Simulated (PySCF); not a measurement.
**C₄H₁₀N+: runs on many settings**

Aim: see how C₄H₁₀N+ (`C1CC[NH2+]C1`) answers to the choice of functional, basis, grid and SCF options.

Programs: PySCF 2.14.0, with density-fitted response routines of our own. Each step states its level of theory. These are calculated values for one molecule in the gas phase, unless marked as measured. Atoms are numbered from 0 throughout.

## 1. The starting structure

15 atoms, charge 1, multiplicity 1; geometry from: GFN2-xTB.

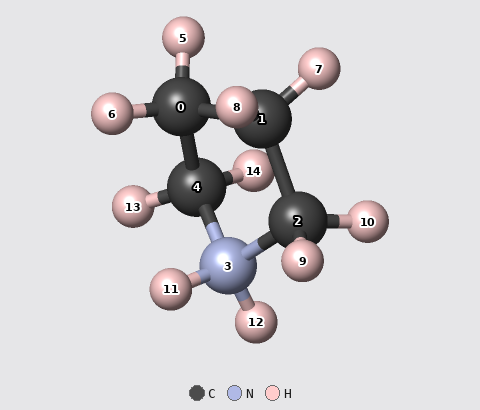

As it starts; carbon dark grey, nitrogen light blue, hydrogen pink, atoms numbered.

## 2. Nuclear shieldings: PBE0/pcSseg-1

The job: settings as JSON, then the geometry in Å.

```
{"job": {"kind": "nmr", "xc": "PBE0", "basis": "pcSseg-1"}, "charge": 1, "multiplicity": 1}
C      1.056794    -0.711202     0.057364
C      0.985307     0.823002    -0.024434
C     -0.511007     1.155001    -0.138007
N     -1.181543    -0.161167    -0.337389
C     -0.357547    -1.125940     0.436555
H      1.786110    -1.048634     0.788137
H      1.330593    -1.138283    -0.907235
H      1.406431     1.281715     0.867047
H      1.545947     1.194100    -0.879058
H     -0.737269     1.829078    -0.962656
H     -0.883519     1.597611     0.785948
H     -1.138255    -0.415868    -1.330441
H     -2.165328    -0.147091    -0.052765
H     -0.598212    -2.154998     0.174893
H     -0.542916    -0.969333     1.500128
```

With the program's defaults for keys left out, this is: GIAO PBE0/pcSseg-1 NMR shielding, non-relativistic, gas phase.

Run with:

```bash
$ OMP_NUM_THREADS=1 python probes_run.py task.json out
```

This one command runs all jobs of the session in turn.

Standard output:

```text
coarse grid: 11608 points
cycle   1  E = -212.6083380339  dE =  8.272e-01  |g| = 3.511e-01  |ddm| = 3.206e+00
cycle   2  E = -212.6050553384  dE =  3.283e-03  |g| = 4.085e-01  |ddm| = 7.758e-01
cycle   3  E = -212.6421458194  dE = -3.709e-02  |g| = 4.501e-02  |ddm| = 3.212e-01
cycle   4  E = -212.6424948113  dE = -3.490e-04  |g| = 1.358e-02  |ddm| = 3.942e-02
cycle   5  E = -212.6425282709  dE = -3.346e-05  |g| = 5.787e-03  |ddm| = 1.257e-02
cycle   6  E = -212.6425358051  dE = -7.534e-06  |g| = 4.681e-04  |ddm| = 4.513e-03
final grid: 109544 points
cycle   7  E = -212.6708848787  dE = -3.970e-05  |g| = 8.402e-03  |ddm| = 2.634e-02
cycle   8  E = -212.6708786738  dE =  6.205e-06  |g| = 9.975e-03  |ddm| = 1.349e-02
cycle   9  E = -212.6709026610  dE = -2.399e-05  |g| = 5.005e-04  |ddm| = 7.267e-03
cycle  10  E = -212.6709027047  dE = -4.370e-08  |g| = 1.967e-04  |ddm| = 4.686e-04
cycle  11  E = -212.6709027118  dE = -7.091e-09  |g| = 4.847e-05  |ddm| = 1.255e-04
cycle  12  E = -212.6709027122  dE = -4.609e-10  |g| = 5.080e-06  |ddm| = 3.321e-05
converged SCF energy = -212.6709027122

GIAO shielding tensors (ppm)
atom      isotropic    diamagn.    paramagn.     s11        s22        s33       span
  0 C      160.573     248.728     -88.155    135.034    169.576    177.110     42.076
  1 C      164.129     248.856     -84.727    134.829    177.825    179.734     44.906
  2 C      135.911     249.065    -113.155     93.459    136.111    178.162     84.702
  3 N      190.831     323.007    -132.177    160.976    196.882    214.633     53.657
  4 C      133.554     250.057    -116.503     95.970    135.464    169.227     73.257
  5 H       28.781      28.660       0.121     24.046     25.751     36.544     12.498
  6 H       29.449      30.103      -0.654     24.329     26.989     37.029     12.700
  7 H       28.970      29.242      -0.272     23.937     26.383     36.589     12.652
  8 H       29.083      29.224      -0.142     23.999     26.311     36.937     12.938
  9 H       27.669      28.560      -0.891     22.551     25.899     34.558     12.007
 10 H       28.122      29.417      -1.296     22.800     26.475     35.090     12.290
 11 H       27.320      30.771      -3.451     21.029     23.038     37.893     16.864
 12 H       26.612      28.737      -2.125     19.466     22.153     38.217     18.751
 13 H       27.753      28.640      -0.887     22.837     25.501     34.920     12.083
 14 H       28.353      29.944      -1.591     23.610     26.211     35.239     11.629
```

Run time: 17 s. Hardware: 1 thread of Arm Neoverse V1, shared host; peak memory 0.68 GiB.

The references, computed at this level on geometries of the same kind, shield at (ppm): 1H TMS 31.72, 13C TMS 186.9, 15N NH3 267.7. Their shielding less the atom's gives the shift. The references are single molecules in the gas phase, so shifts against H2O, NH3, PH3, H3PO4 or CFCl3 are not on the usual liquid scales and can be off by tens of ppm. Atoms listed in one row are averaged.

```csv
atoms,environment,σ (ppm),δ (ppm)
"C2, C4",sp3 CH2 bonded to N,134.7,52.2
"C0, C1",sp3 CH2 in a ring,162.4,24.6
"H11, H12",hydrogen on an ammonium nitrogen,26.97,4.75
"H9, H10, H13, H14",hydrogen on an sp3 CH2 bonded to N,27.97,3.74
"H5, H6, H7, H8",hydrogen on an sp3 CH2 in a ring,29.07,2.65
N3,ammonium nitrogen,190.8,76.9
```

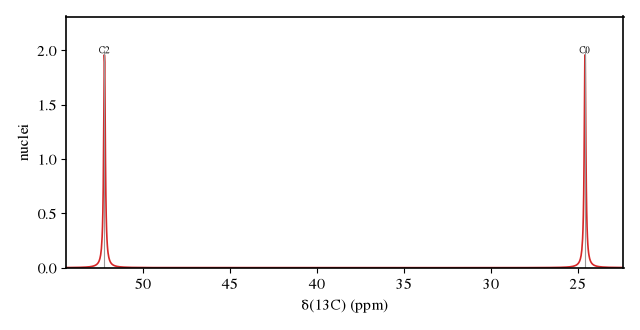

13C lines at the computed shifts, without couplings. Lines are broadened to a width of 0.11 ppm (Lorentzian).

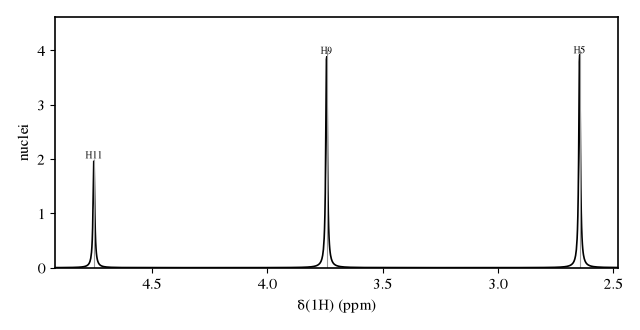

1H lines at the computed shifts, without couplings. Lines are broadened to a width of 0.01 ppm (Lorentzian).

The run also stored atomic charges by several schemes (e):

```csv
atoms,Mulliken,IAO,Hirshfeld,ESP fit
"C0, C1",-0.25,-0.28,-0.05,-0.06
"C2, C4",-0.08,-0.17,0.02,-0.02
N3,-0.33,-0.19,0.05,-0.30
```

Mulliken charges:

C0 -0.24; C1 -0.26; C2 -0.07; N3 -0.33; C4 -0.10; H5 0.19; H6 0.16; H7 0.18; H8 0.18; H9 0.19; H10 0.19; H11 0.27; H12 0.27; H13 0.19; H14 0.18

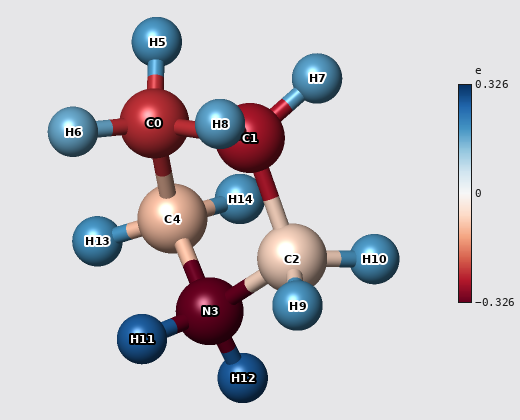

Mulliken charges, as colours on the atoms.

Mayer bond orders: C0–C1 1.02, C1–C2 1.02, C2–N3 0.87, N3–C4 0.87, C4–C0 1.02.

Ring of atoms C0, C1, C2, N3, C4: NICS(0) -7.4, NICS(1) -4.1, NICS(1)zz -5.7 ppm (means of both faces). The ring holds saturated atoms, so no π current runs round it: these values come from its σ bonds, any local π bonds and neighbouring rings, and say nothing of aromaticity.

The fields below are evaluated on a grid from the run's orbitals.

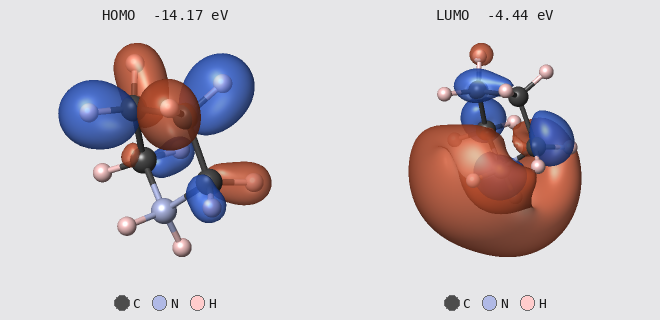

PBE0/pcSseg-1 orbitals near the gap, drawn at the value that encloses 70 % of each; the two colours are the two signs.

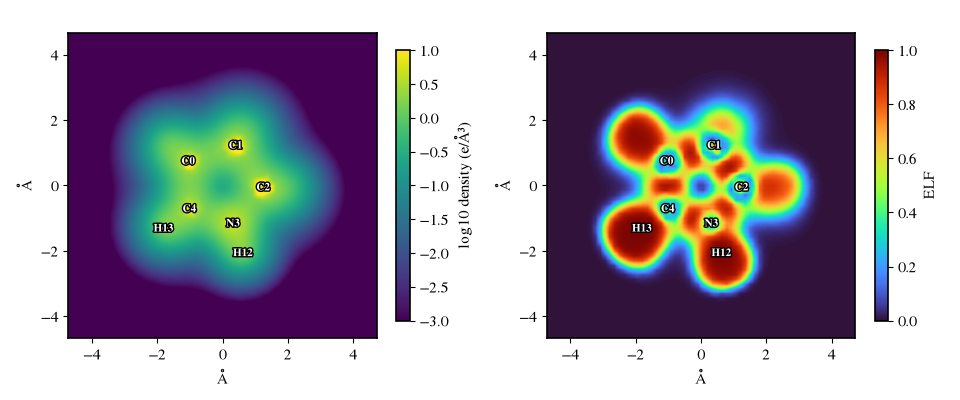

Density (left) and ELF (right) in a plane through or near 7 of the atoms.

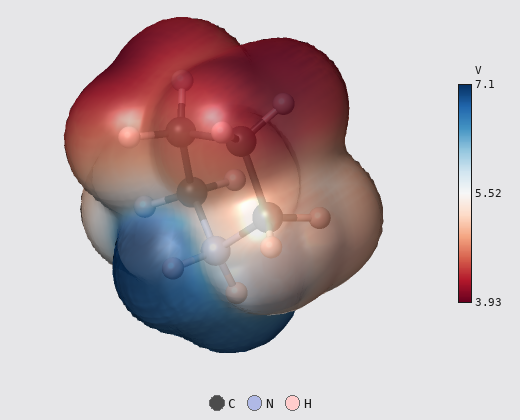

The potential that a unit positive charge feels on the 0.002 e/bohr³ surface, from 3.93 to 7.10 V.

## 3. Excited states and response: PBE0/def2-SVPD

Same as in step 2 but for these lines:

```diff
@@ -1,2 +1,2 @@
-{"job": {"kind": "nmr", "xc": "PBE0", "basis": "pcSseg-1"}, "charge": 1, "multiplicity": 1}
+{"job": {"kind": "uv", "xc": "PBE0", "basis": "def2-SVPD", "nstates": 6, "ntriplets": 2}, "charge": 1, "multiplicity": 1}
 C      1.056794    -0.711202     0.057364
```

Method: TDDFT PBE0/def2-SVPD, vertical, gas phase, core orbitals frozen in the response.

Standard output:

```text
coarse grid: 11608 points
cycle   1  E = -212.5028124957  dE =  7.760e-01  |g| = 3.447e-01  |ddm| = 5.316e+00
cycle   2  E = -212.4986741141  dE =  4.138e-03  |g| = 4.038e-01  |ddm| = 1.621e+00
cycle   3  E = -212.5364873417  dE = -3.781e-02  |g| = 4.226e-02  |ddm| = 7.101e-01
cycle   4  E = -212.5368136866  dE = -3.263e-04  |g| = 1.346e-02  |ddm| = 9.006e-02
cycle   5  E = -212.5368493557  dE = -3.567e-05  |g| = 5.427e-03  |ddm| = 2.662e-02
cycle   6  E = -212.5368562912  dE = -6.935e-06  |g| = 4.857e-04  |ddm| = 9.403e-03
final grid: 109544 points
cycle   7  E = -212.5645828172  dE = -4.382e-05  |g| = 8.029e-03  |ddm| = 1.341e-01
cycle   8  E = -212.5645771151  dE =  5.702e-06  |g| = 9.489e-03  |ddm| = 2.219e-02
cycle   9  E = -212.5645994415  dE = -2.233e-05  |g| = 4.984e-04  |ddm| = 1.186e-02
cycle  10  E = -212.5645994908  dE = -4.928e-08  |g| = 1.786e-04  |ddm| = 1.592e-03
cycle  11  E = -212.5645994967  dE = -5.885e-09  |g| = 5.709e-05  |ddm| = 2.922e-04
cycle  12  E = -212.5645994974  dE = -6.822e-10  |g| = 4.428e-06  |ddm| = 1.281e-04
converged SCF energy = -212.5645994974

Static polarisability (au): isotropic 48.173, principal 43.351 50.209 50.958

Singlet excitations
state   eV       nm        f      main configurations
  1   8.4057    147.5   0.00168   H->L 0.98
  2   9.1471    135.5   0.01484   H-1->L 0.98
  3   9.3235    133.0   0.02074   H-2->L 0.98
  4   9.4758    130.8   0.00889   H->L+1 0.99
  5   9.8318    126.1   0.00993   H-3->L 0.95
  6   9.9519    124.6   0.00240   H->L+2 0.95

Triplet excitations (Tamm-Dancoff, eV): 8.2687 9.0020
```

Wall time 25 s (1 thread of Arm Neoverse V1, shared host); peak memory 0.8 GiB.

The orbitals next to the gap, with their largest atomic shares:

```csv
orbital,eV,atoms
HOMO−3,-15.68,"C4 17 %, C0 16 %, C2 13 %"
HOMO−2,-15.15,"C2 22 %, C1 20 %, C0 19 %"
HOMO−1,-14.91,"C1 32 %, C0 30 %, C4 11 %"
HOMO,-14.13,"C1 24 %, C0 19 %, H7 11 %"
LUMO,-4.56,"H11 19 %, H12 17 %, N3 16 %"
LUMO+1,-3.51,"H12 19 %, H11 18 %, N3 16 %"
LUMO+2,-2.90,"H14 11 %, H12 10 %, C1 10 %"
```

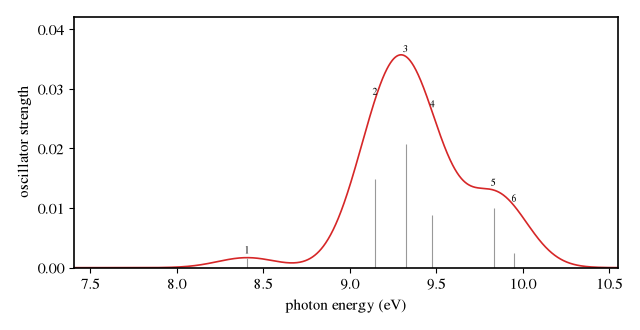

Absorption spectrum from the 6 singlet states computed; above the last one it falls off for lack of states. Lines are broadened to a width of 0.40 eV (Gaussian).

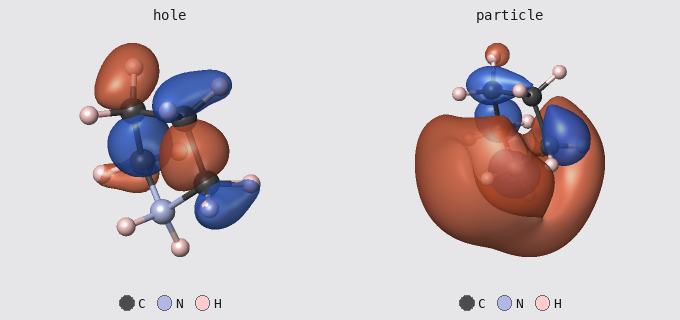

Leading natural transition orbitals of singlet state 3: the electron leaves the hole (left) for the particle orbital (right).

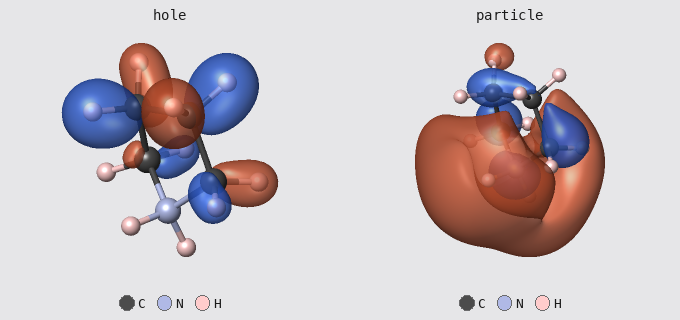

Leading natural transition orbitals of singlet state 1: the electron leaves the hole (left) for the particle orbital (right).

Further results of this job:

```csv
property,computed
polarisability (Å³),7.14
HOMO–LUMO gap (eV),9.57
−ε(HOMO) (eV),14.13
```

(Part 1 of 2 ends here.)
